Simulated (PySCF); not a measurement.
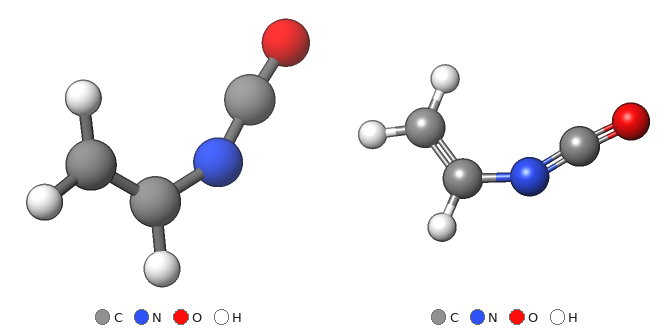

Both panels show the same species.

The computed structure is the end point of a PBE0-D3(BJ)/def2-SVP optimisation. No frequency run is at hand to confirm it as a minimum.

### Which formula does it have?

C₃H₃NO, 8 atoms: 3 carbon, 3 hydrogen, 1 nitrogen and 1 oxygen.

### Describe its rings.

It has no ring.

### Name some functional groups or characteristic bonds that it holds.

Among them: alkene.

Timing: the PBE0-D3(BJ)/def2-SVP geometry optimisation behind this (8 atoms in its input) took 18 s (wall time) on one thread of Arm Neoverse V1, with a peak memory of 0.35 GiB. The host was shared, so the time is rough.
